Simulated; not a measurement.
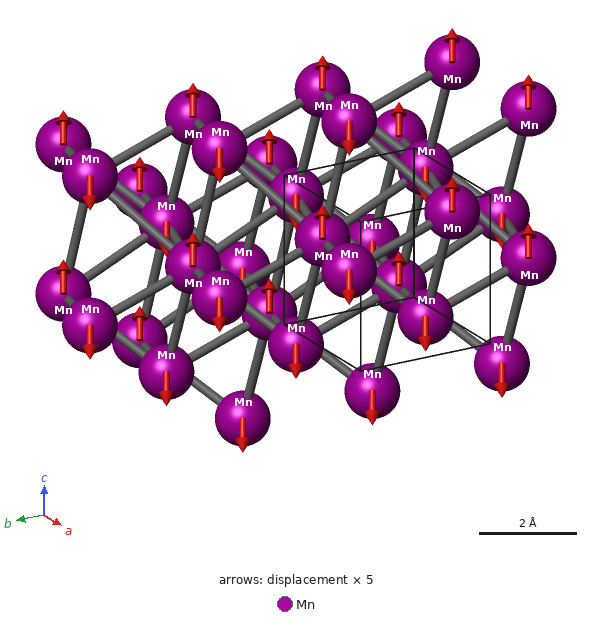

A relaxation of crystalline Mn (built on the random type) (coarse preliminary run). The starting structure is drawn; red arrows show the displacements (the part carried along by the change of the cell is left out), magnified 5 times.

The picture is a ball-and-stick view of the cell of the calculation, repeated 2 × 3 × 2 with one cell outlined, seen from a free direction.

Case: random cell with space group P4/nmm (No. 129).

Theory: DFT PBE, scalar-relativistic, plane waves, PAW. Settings: plane-wave cutoff 420 eV; k-point mesh 6 × 6 × 6; occupations gaussian; smearing width 0.1 eV; collinear spin; cell and atoms relaxed; force threshold 0.04 eV/Å; at most 70 steps.

Question: What did the optimiser do to the structure, and how much energy did it gain?

Answer: The largest moves relative to the cell, 0.15 Å, are those of Mn atoms. The volume changes by −33.4 %, with a = b 3.133 → 2.682 Å (−14.4 %), c 3.331 → 3.027 Å (−9.1 %). Near-neighbour distances that change, for instance: Mn–Mn 2.853 → 2.314 Å, Mn–Mn 3.133 → 2.682 Å, Mn–Mn 2.694 → 2.547 Å. The space group stays P4/nmm (No. 129). After 6 accepted moves (8 points after the start) the energy has fallen by 631 meV per atom. Largest force component: 0.57 eV/Å at the start, 0.0028 eV/Å at the end. The pressure goes from −5.84 to −0.03 GPa. The line search rejected the trial step at point 4 of the run. The SCF was repeated once at an unchanged geometry on a basis and grid sized afresh for the cell, which shifted the energy by 1.4 meV per atom at most. The program noted that the starting moments weren't kept. The run may lie on a higher electronic state than the lowest, so the end point isn't shown to be the ground-state structure. The run took of the order of 2.5 core-minutes on a shared host.
